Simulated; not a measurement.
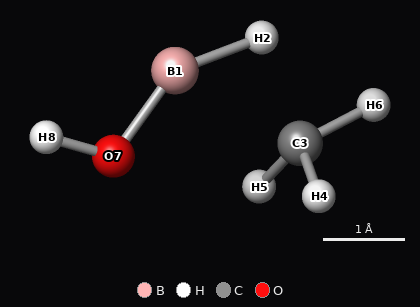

Figure 1. The starting structure (ball-and-stick view, seen at a tilt; atoms are numbered from 1 in the order of the input).

CH₅BO: molecular dynamics (part 1 of 3)

- system: CH₅BO
- method: RHF/def2-SVP

It belongs to a series of runs on one base structure; here: dynamics from the highest image of the converged band. Figures and captions count atoms from 1; the log counts them from 0 in places.

Input
```yaml
crystal:
  periodic: [false, false, false]
  atoms:
    - { symbol: B, position_ang: [-0.212123, -0.041735, 0.522798] }
    - { symbol: H, position_ang: [0.792935, 0.275755, 1.160652] }
    - { symbol: C, position_ang: [1.678135, 0.010221, 0.075806] }
    - { symbol: H, position_ang: [1.798414, -1.031437, -0.220925] }
    - { symbol: H, position_ang: [1.617878, 0.674505, -0.785972] }
    - { symbol: H, position_ang: [2.49189, 0.314491, 0.734457] }
    - { symbol: O, position_ang: [-0.698873, -0.476656, -0.635444] }
    - { symbol: H, position_ang: [-1.638657, -0.571944, -0.622972] }
basis:
  gaussian: { orbitals: def2-SVP }
hamiltonian:
  xc: hf
md:
  timestep: 0.5
  n_steps: 200
  ensemble: nve
  temperature: 100.0
  initial_velocities: maxwell_boltzmann
  seed: 10436
```

Hardware: 1 thread of Intel Xeon @ 2.50GHz (Skylake/Cascade Lake), 32 GiB of memory available, shared host.

Command:
```bash
dft run input.yaml --threads 1 --pin off --max-ram 2048MiB --backend cpu --events-out ev --progress --plain --runs-dir out
```

Log
```
Engine: dft, x86_64-unknown-linux-gnu
Functional definition: HF
  exchange = exact_x
  correlation = 0
747 factors; integrals over basis functions are off by at most 3.7e-4 eV
mean field evaluation 1: about -3809.1104 eV, gradient 3.4e1 eV
mean field evaluation 2: about -3809.1119 eV, gradient 3.4e1 eV
mean field evaluation 4: about -3812.0311 eV, gradient 3.2e0 eV
mean field evaluation 8: about -3812.0954 eV, gradient 1.1e-1 eV
mean field -3812.09557216 eV, -140.0919283455 hartree, gradient 2.7e-5 eV, S^2 0.000000; 0 other end points of the search recorded, 0 dependent functions left out
the calculation of the forces begins
reference -3812.09557216 eV, -140.0919283455 hartree; 12, 12 occupied and 55, 55 virtual orbitals, 747 factors
md step     0: t =     0.00 fs  T =   100.0 K  F+E_penalty+E_count = -3812.09557216 eV  E_kin = 0.077556 eV  conserved = -3812.01801616 eV  (29 SCF iters)
these checks for a lower state are left out or cut short: starts, cluster_reference, orbital_swaps, neighbouring_geometries, increment
747 factors; integrals over basis functions are off by at most 3.7e-4 eV
mean field evaluation 16: about -3812.0926 eV, gradient 1.7e-5 eV
mean field -3812.09261882 eV, -140.0918198123 hartree, gradient 6.2e-5 eV, S^2 0.000000; 0 other end points of the search recorded, 0 dependent functions left out
the calculation of the forces begins
reference -3812.09261882 eV, -140.0918198123 hartree; 12, 12 occupied and 55, 55 virtual orbitals, 747 factors
md step     1: t =     0.50 fs  T =    96.3 K  F+E_penalty+E_count = -3812.09261882 eV  E_kin = 0.074684 eV  conserved = -3812.01793439 eV  (26 SCF iters)
[... from here on the SCF iterations and repeated set-up lines of each step are left out, up to the last step ...]
md step     2: t =     1.00 fs  T =    87.0 K  F+E_penalty+E_count = -3812.08515927 eV  E_kin = 0.067465 eV  conserved = -3812.01769424 eV  (26 SCF iters)
md step     3: t =     1.50 fs  T =    76.7 K  F+E_penalty+E_count = -3812.07692934 eV  E_kin = 0.059498 eV  conserved = -3812.01743168 eV  (28 SCF iters)
md step     4: t =     2.00 fs  T =    70.5 K  F+E_penalty+E_count = -3812.07196357 eV  E_kin = 0.054654 eV  conserved = -3812.01730955 eV  (28 SCF iters)
md step     5: t =     2.50 fs  T =    70.6 K  F+E_penalty+E_count = -3812.07214432 eV  E_kin = 0.054750 eV  conserved = -3812.01739471 eV  (28 SCF iters)
md step     6: t =     3.00 fs  T =    75.5 K  F+E_penalty+E_count = -3812.07619513 eV  E_kin = 0.058586 eV  conserved = -3812.01760896 eV  (28 SCF iters)
md step     7: t =     3.50 fs  T =    81.3 K  F+E_penalty+E_count = -3812.08083199 eV  E_kin = 0.063029 eV  conserved = -3812.01780281 eV  (27 SCF iters)
md step     8: t =     4.00 fs  T =    84.0 K  F+E_penalty+E_count = -3812.08301610 eV  E_kin = 0.065147 eV  conserved = -3812.01786924 eV  (27 SCF iters)
md step     9: t =     4.50 fs  T =    82.3 K  F+E_penalty+E_count = -3812.08162840 eV  E_kin = 0.063833 eV  conserved = -3812.01779527 eV  (27 SCF iters)
md step    10: t =     5.00 fs  T =    77.5 K  F+E_penalty+E_count = -3812.07773686 eV  E_kin = 0.060099 eV  conserved = -3812.01763824 eV  (26 SCF iters)
md step    11: t =     5.50 fs  T =    72.6 K  F+E_penalty+E_count = -3812.07374580 eV  E_kin = 0.056268 eV  conserved = -3812.01747737 eV  (27 SCF iters)
md step    12: t =     6.00 fs  T =    70.6 K  F+E_penalty+E_count = -3812.07216281 eV  E_kin = 0.054787 eV  conserved = -3812.01737546 eV  (28 SCF iters)
md step    13: t =     6.50 fs  T =    73.8 K  F+E_penalty+E_count = -3812.07459155 eV  E_kin = 0.057231 eV  conserved = -3812.01736066 eV  (27 SCF iters)
md step    14: t =     7.00 fs  T =    82.4 K  F+E_penalty+E_count = -3812.08128517 eV  E_kin = 0.063868 eV  conserved = -3812.01741674 eV  (26 SCF iters)
md step    15: t =     7.50 fs  T =    95.3 K  F+E_penalty+E_count = -3812.09142077 eV  E_kin = 0.073939 eV  conserved = -3812.01748223 eV  (26 SCF iters)
md step    16: t =     8.00 fs  T =   111.7 K  F+E_penalty+E_count = -3812.10408301 eV  E_kin = 0.086614 eV  conserved = -3812.01746858 eV  (26 SCF iters)
md step    17: t =     8.50 fs  T =   131.9 K  F+E_penalty+E_count = -3812.11963260 eV  E_kin = 0.102327 eV  conserved = -3812.01730586 eV  (25 SCF iters)
md step    18: t =     9.00 fs  T =   159.6 K  F+E_penalty+E_count = -3812.14074093 eV  E_kin = 0.123744 eV  conserved = -3812.01699678 eV  (26 SCF iters)
md step    19: t =     9.50 fs  T =   200.7 K  F+E_penalty+E_count = -3812.17230837 eV  E_kin = 0.155682 eV  conserved = -3812.01662605 eV  (26 SCF iters)
md step    20: t =    10.00 fs  T =   262.9 K  F+E_penalty+E_count = -3812.22019513 eV  E_kin = 0.203907 eV  conserved = -3812.01628839 eV  (26 SCF iters)
md step    21: t =    10.50 fs  T =   353.1 K  F+E_penalty+E_count = -3812.28985575 eV  E_kin = 0.273865 eV  conserved = -3812.01599072 eV  (30 SCF iters)
md step    22: t =    11.00 fs  T =   477.9 K  F+E_penalty+E_count = -3812.38629700 eV  E_kin = 0.370658 eV  conserved = -3812.01563882 eV  (25 SCF iters)
md step    23: t =    11.50 fs  T =   645.2 K  F+E_penalty+E_count = -3812.51553971 eV  E_kin = 0.500400 eV  conserved = -3812.01514014 eV  (24 SCF iters)
md step    24: t =    12.00 fs  T =   865.9 K  F+E_penalty+E_count = -3812.68610942 eV  E_kin = 0.671582 eV  conserved = -3812.01452695 eV  (25 SCF iters)
md step    25: t =    12.50 fs  T =  1153.7 K  F+E_penalty+E_count = -3812.90873956 eV  E_kin = 0.894736 eV  conserved = -3812.01400333 eV  (24 SCF iters)
md step    26: t =    13.00 fs  T =  1521.0 K  F+E_penalty+E_count = -3813.19354789 eV  E_kin = 1.179649 eV  conserved = -3812.01389907 eV  (26 SCF iters)
md step    27: t =    13.50 fs  T =  1973.7 K  F+E_penalty+E_count = -3813.54531877 eV  E_kin = 1.530757 eV  conserved = -3812.01456166 eV  (26 SCF iters)
md step    28: t =    14.00 fs  T =  2504.3 K  F+E_penalty+E_count = -3813.95847214 eV  E_kin = 1.942260 eV  conserved = -3812.01621237 eV  (25 SCF iters)
md step    29: t =    14.50 fs  T =  3088.1 K  F+E_penalty+E_count = -3814.41380255 eV  E_kin = 2.394995 eV  conserved = -3812.01880777 eV  (23 SCF iters)
md step    30: t =    15.00 fs  T =  3683.8 K  F+E_penalty+E_count = -3814.87895239 eV  E_kin = 2.856979 eV  conserved = -3812.02197379 eV  (23 SCF iters)
md step    31: t =    15.50 fs  T =  4240.1 K  F+E_penalty+E_count = -3815.31350485 eV  E_kin = 3.288432 eV  conserved = -3812.02507279 eV  (23 SCF iters)
md step    32: t =    16.00 fs  T =  4706.6 K  F+E_penalty+E_count = -3815.67765200 eV  E_kin = 3.650229 eV  conserved = -3812.02742342 eV  (22 SCF iters)
md step    33: t =    16.50 fs  T =  5045.0 K  F+E_penalty+E_count = -3815.94132441 eV  E_kin = 3.912723 eV  conserved = -3812.02860185 eV  (23 SCF iters)
md step    34: t =    17.00 fs  T =  5236.5 K  F+E_penalty+E_count = -3816.08982941 eV  E_kin = 4.061216 eV  conserved = -3812.02861379 eV  (21 SCF iters)
md step    35: t =    17.50 fs  T =  5281.3 K  F+E_penalty+E_count = -3816.12379446 eV  E_kin = 4.095987 eV  conserved = -3812.02780697 eV  (23 SCF iters)
md step    36: t =    18.00 fs  T =  5193.5 K  F+E_penalty+E_count = -3816.05451289 eV  E_kin = 4.027889 eV  conserved = -3812.02662430 eV  (22 SCF iters)
md step    37: t =    18.50 fs  T =  4993.3 K  F+E_penalty+E_count = -3815.89799543 eV  E_kin = 3.872621 eV  conserved = -3812.02537462 eV  (22 SCF iters)
md step    38: t =    19.00 fs  T =  4702.1 K  F+E_penalty+E_count = -3815.67090808 eV  E_kin = 3.646759 eV  conserved = -3812.02414934 eV  (22 SCF iters)
md step    39: t =    19.50 fs  T =  4341.0 K  F+E_penalty+E_count = -3815.38958269 eV  E_kin = 3.366685 eV  conserved = -3812.02289798 eV  (22 SCF iters)
md step    40: t =    20.00 fs  T =  3931.9 K  F+E_penalty+E_count = -3815.07100149 eV  E_kin = 3.049436 eV  conserved = -3812.02156510 eV  (22 SCF iters)
md step    41: t =    20.50 fs  T =  3498.9 K  F+E_penalty+E_count = -3814.73377026 eV  E_kin = 2.713601 eV  conserved = -3812.02016926 eV  (22 SCF iters)
md step    42: t =    21.00 fs  T =  3067.6 K  F+E_penalty+E_count = -3814.39787700 eV  E_kin = 2.379072 eV  conserved = -3812.01880505 eV  (22 SCF iters)
md step    43: t =    21.50 fs  T =  2663.4 K  F+E_penalty+E_count = -3814.08321988 eV  E_kin = 2.065620 eV  conserved = -3812.01759963 eV  (22 SCF iters)
md step    44: t =    22.00 fs  T =  2309.1 K  F+E_penalty+E_count = -3813.80754862 eV  E_kin = 1.790874 eV  conserved = -3812.01667451 eV  (22 SCF iters)
md step    45: t =    22.50 fs  T =  2022.3 K  F+E_penalty+E_count = -3813.58449936 eV  E_kin = 1.568387 eV  conserved = -3812.01611192 eV  (22 SCF iters)
md step    46: t =    23.00 fs  T =  1813.3 K  F+E_penalty+E_count = -3813.42228080 eV  E_kin = 1.406350 eV  conserved = -3812.01593115 eV  (23 SCF iters)
md step    47: t =    23.50 fs  T =  1685.6 K  F+E_penalty+E_count = -3813.32338352 eV  E_kin = 1.307309 eV  conserved = -3812.01607414 eV  (23 SCF iters)
md step    48: t =    24.00 fs  T =  1636.2 K  F+E_penalty+E_count = -3813.28542018 eV  E_kin = 1.268978 eV  conserved = -3812.01644227 eV  (28 SCF iters)
md step    49: t =    24.50 fs  T =  1657.8 K  F+E_penalty+E_count = -3813.30264849 eV  E_kin = 1.285703 eV  conserved = -3812.01694536 eV  (24 SCF iters)
md step    50: t =    25.00 fs  T =  1740.4 K  F+E_penalty+E_count = -3813.36734307 eV  E_kin = 1.349784 eV  conserved = -3812.01755908 eV  (23 SCF iters)
md step    51: t =    25.50 fs  T =  1872.1 K  F+E_penalty+E_count = -3813.47021668 eV  E_kin = 1.451895 eV  conserved = -3812.01832162 eV  (23 SCF iters)
md step    52: t =    26.00 fs  T =  2038.2 K  F+E_penalty+E_count = -3813.60001238 eV  E_kin = 1.580767 eV  conserved = -3812.01924532 eV  (23 SCF iters)
md step    53: t =    26.50 fs  T =  2222.0 K  F+E_penalty+E_count = -3813.74351918 eV  E_kin = 1.723293 eV  conserved = -3812.02022663 eV  (24 SCF iters)
md step    54: t =    27.00 fs  T =  2406.3 K  F+E_penalty+E_count = -3813.88727047 eV  E_kin = 1.866216 eV  conserved = -3812.02105423 eV  (23 SCF iters)
md step    55: t =    27.50 fs  T =  2577.8 K  F+E_penalty+E_count = -3814.02076605 eV  E_kin = 1.999237 eV  conserved = -3812.02152913 eV  (23 SCF iters)
md step    56: t =    28.00 fs  T =  2730.8 K  F+E_penalty+E_count = -3814.13948100 eV  E_kin = 2.117882 eV  conserved = -3812.02159929 eV  (23 SCF iters)
md step    57: t =    28.50 fs  T =  2867.7 K  F+E_penalty+E_count = -3814.24555712 eV  E_kin = 2.224053 eV  conserved = -3812.02150437 eV  (23 SCF iters)
md step    58: t =    29.00 fs  T =  2994.7 K  F+E_penalty+E_count = -3814.34442911 eV  E_kin = 2.322597 eV  conserved = -3812.02183224 eV  (23 SCF iters)
md step    59: t =    29.50 fs  T =  3111.8 K  F+E_penalty+E_count = -3814.43680924 eV  E_kin = 2.413410 eV  conserved = -3812.02339964 eV  (23 SCF iters)
md step    60: t =    30.00 fs  T =  3200.3 K  F+E_penalty+E_count = -3814.50856985 eV  E_kin = 2.482052 eV  conserved = -3812.02651781 eV  (23 SCF iters)
md step    61: t =    30.50 fs  T =  3223.8 K  F+E_penalty+E_count = -3814.52955564 eV  E_kin = 2.500243 eV  conserved = -3812.02931269 eV  (23 SCF iters)
md step    62: t =    31.00 fs  T =  3167.3 K  F+E_penalty+E_count = -3814.48305828 eV  E_kin = 2.456421 eV  conserved = -3812.02663715 eV  (23 SCF iters)
md step    63: t =    31.50 fs  T =  3115.5 K  F+E_penalty+E_count = -3814.43180615 eV  E_kin = 2.416291 eV  conserved = -3812.01551486 eV  (23 SCF iters)
md step    64: t =    32.00 fs  T =  3263.1 K  F+E_penalty+E_count = -3814.53766624 eV  E_kin = 2.530727 eV  conserved = -3812.00693956 eV  (23 SCF iters)
md step    65: t =    32.50 fs  T =  3728.1 K  F+E_penalty+E_count = -3814.90700522 eV  E_kin = 2.891392 eV  conserved = -3812.01561301 eV  (22 SCF iters)
md step    66: t =    33.00 fs  T =  4364.2 K  F+E_penalty+E_count = -3815.41707261 eV  E_kin = 3.384716 eV  conserved = -3812.03235630 eV  (22 SCF iters)
md step    67: t =    33.50 fs  T =  4887.3 K  F+E_penalty+E_count = -3815.83054945 eV  E_kin = 3.790378 eV  conserved = -3812.04017097 eV  (22 SCF iters)
md step    68: t =    34.00 fs  T =  5129.1 K  F+E_penalty+E_count = -3816.01572599 eV  E_kin = 3.977933 eV  conserved = -3812.03779349 eV  (23 SCF iters)
md step    69: t =    34.50 fs  T =  5093.0 K  F+E_penalty+E_count = -3815.98165978 eV  E_kin = 3.949956 eV  conserved = -3812.03170363 eV  (22 SCF iters)
md step    70: t =    35.00 fs  T =  4864.1 K  F+E_penalty+E_count = -3815.79858351 eV  E_kin = 3.772388 eV  conserved = -3812.02619555 eV  (22 SCF iters)
md step    71: t =    35.50 fs  T =  4530.8 K  F+E_penalty+E_count = -3815.53628804 eV  E_kin = 3.513873 eV  conserved = -3812.02241494 eV  (22 SCF iters)
md step    72: t =    36.00 fs  T =  4157.2 K  F+E_penalty+E_count = -3815.24425860 eV  E_kin = 3.224130 eV  conserved = -3812.02012859 eV  (22 SCF iters)
md step    73: t =    36.50 fs  T =  3782.7 K  F+E_penalty+E_count = -3814.95260481 eV  E_kin = 2.933743 eV  conserved = -3812.01886155 eV  (29 SCF iters)
md step    74: t =    37.00 fs  T =  3429.0 K  F+E_penalty+E_count = -3814.67767838 eV  E_kin = 2.659433 eV  conserved = -3812.01824503 eV  (22 SCF iters)
md step    75: t =    37.50 fs  T =  3105.9 K  F+E_penalty+E_count = -3814.42683269 eV  E_kin = 2.408802 eV  conserved = -3812.01803105 eV  (22 SCF iters)
md step    76: t =    38.00 fs  T =  2815.7 K  F+E_penalty+E_count = -3814.20176801 eV  E_kin = 2.183730 eV  conserved = -3812.01803848 eV  (22 SCF iters)
md step    77: t =    38.50 fs  T =  2556.8 K  F+E_penalty+E_count = -3814.00108981 eV  E_kin = 1.982977 eV  conserved = -3812.01811318 eV  (23 SCF iters)
md step    78: t =    39.00 fs  T =  2326.7 K  F+E_penalty+E_count = -3813.82257589 eV  E_kin = 1.804458 eV  conserved = -3812.01811764 eV  (22 SCF iters)
md step    79: t =    39.50 fs  T =  2124.0 K  F+E_penalty+E_count = -3813.66524503 eV  E_kin = 1.647297 eV  conserved = -3812.01794848 eV  (23 SCF iters)
md step    80: t =    40.00 fs  T =  1951.2 K  F+E_penalty+E_count = -3813.53089248 eV  E_kin = 1.513311 eV  conserved = -3812.01758116 eV  (22 SCF iters)
md step    81: t =    40.50 fs  T =  1814.6 K  F+E_penalty+E_count = -3813.42443017 eV  E_kin = 1.407330 eV  conserved = -3812.01710065 eV  (23 SCF iters)
md step    82: t =    41.00 fs  T =  1722.6 K  F+E_penalty+E_count = -3813.35260991 eV  E_kin = 1.335943 eV  conserved = -3812.01666648 eV  (23 SCF iters)
md step    83: t =    41.50 fs  T =  1683.0 K  F+E_penalty+E_count = -3813.32170423 eV  E_kin = 1.305303 eV  conserved = -3812.01640113 eV  (24 SCF iters)
md step    84: t =    42.00 fs  T =  1701.2 K  F+E_penalty+E_count = -3813.33572201 eV  E_kin = 1.319415 eV  conserved = -3812.01630669 eV  (23 SCF iters)
md step    85: t =    42.50 fs  T =  1779.4 K  F+E_penalty+E_count = -3813.39633825 eV  E_kin = 1.380037 eV  conserved = -3812.01630170 eV  (24 SCF iters)
md step    86: t =    43.00 fs  T =  1918.2 K  F+E_penalty+E_count = -3813.50402448 eV  E_kin = 1.487677 eV  conserved = -3812.01634789 eV  (23 SCF iters)
md step    87: t =    43.50 fs  T =  2117.3 K  F+E_penalty+E_count = -3813.65860917 eV  E_kin = 1.642056 eV  conserved = -3812.01655289 eV  (23 SCF iters)
md step    88: t =    44.00 fs  T =  2373.2 K  F+E_penalty+E_count = -3813.85777188 eV  E_kin = 1.840554 eV  conserved = -3812.01721791 eV  (24 SCF iters)
md step    89: t =    44.50 fs  T =  2674.1 K  F+E_penalty+E_count = -3814.09279848 eV  E_kin = 2.073917 eV  conserved = -3812.01888162 eV  (24 SCF iters)
md step    90: t =    45.00 fs  T =  2989.8 K  F+E_penalty+E_count = -3814.34114734 eV  E_kin = 2.318768 eV  conserved = -3812.02237930 eV  (24 SCF iters)
md step    91: t =    45.50 fs  T =  3258.1 K  F+E_penalty+E_count = -3814.55556517 eV  E_kin = 2.526840 eV  conserved = -3812.02872531 eV  (23 SCF iters)
md step    92: t =    46.00 fs  T =  3371.5 K  F+E_penalty+E_count = -3814.65291626 eV  E_kin = 2.614796 eV  conserved = -3812.03812007 eV  (24 SCF iters)
md step    93: t =    46.50 fs  T =  3188.0 K  F+E_penalty+E_count = -3814.51942670 eV  E_kin = 2.472504 eV  conserved = -3812.04692265 eV  (22 SCF iters)
md step    94: t =    47.00 fs  T =  2619.9 K  F+E_penalty+E_count = -3814.07566452 eV  E_kin = 2.031901 eV  conserved = -3812.04376382 eV  (22 SCF iters)
md step    95: t =    47.50 fs  T =  1835.3 K  F+E_penalty+E_count = -3813.44035387 eV  E_kin = 1.423360 eV  conserved = -3812.01699407 eV  (23 SCF iters)
md step    96: t =    48.00 fs  T =  1365.1 K  F+E_penalty+E_count = -3813.04682914 eV  E_kin = 1.058718 eV  conserved = -3811.98811072 eV  (22 SCF iters)
md step    97: t =    48.50 fs  T =  1673.0 K  F+E_penalty+E_count = -3813.29847164 eV  E_kin = 1.297483 eV  conserved = -3812.00098820 eV  (22 SCF iters)
md step    98: t =    49.00 fs  T =  2556.7 K  F+E_penalty+E_count = -3814.01863868 eV  E_kin = 1.982848 eV  conserved = -3812.03579108 eV  (23 SCF iters)
md step    99: t =    49.50 fs  T =  3408.4 K  F+E_penalty+E_count = -3814.69380365 eV  E_kin = 2.643441 eV  conserved = -3812.05036268 eV  (29 SCF iters)
md step   100: t =    50.00 fs  T =  3868.4 K  F+E_penalty+E_count = -3815.04513642 eV  E_kin = 3.000182 eV  conserved = -3812.04495415 eV  (24 SCF iters)
md step   101: t =    50.50 fs  T =  3939.4 K  F+E_penalty+E_count = -3815.08934517 eV  E_kin = 3.055232 eV  conserved = -3812.03411278 eV  (24 SCF iters)
md step   102: t =    51.00 fs  T =  3772.1 K  F+E_penalty+E_count = -3814.95080366 eV  E_kin = 2.925516 eV  conserved = -3812.02528753 eV  (22 SCF iters)
md step   103: t =    51.50 fs  T =  3512.7 K  F+E_penalty+E_count = -3814.74407358 eV  E_kin = 2.724316 eV  conserved = -3812.01975774 eV  (24 SCF iters)
md step   104: t =    52.00 fs  T =  3259.4 K  F+E_penalty+E_count = -3814.54466938 eV  E_kin = 2.527883 eV  conserved = -3812.01678679 eV  (24 SCF iters)
md step   105: t =    52.50 fs  T =  3067.0 K  F+E_penalty+E_count = -3814.39419692 eV  E_kin = 2.378681 eV  conserved = -3812.01551565 eV  (22 SCF iters)
md step   106: t =    53.00 fs  T =  2959.4 K  F+E_penalty+E_count = -3814.31056340 eV  E_kin = 2.295203 eV  conserved = -3812.01536077 eV  (22 SCF iters)
md step   107: t =    53.50 fs  T =  2939.4 K  F+E_penalty+E_count = -3814.29562171 eV  E_kin = 2.279662 eV  conserved = -3812.01596010 eV  (22 SCF iters)
md step   108: t =    54.00 fs  T =  2995.4 K  F+E_penalty+E_count = -3814.34020674 eV  E_kin = 2.323140 eV  conserved = -3812.01706632 eV  (22 SCF iters)
```

Run time: the run behind this (8 atoms in its input) took 3 min of wall time on one thread of Intel Xeon Platinum 8259CL (Skylake/Cascade Lake). The machine was shared, so the time is rough. The program was a development build.
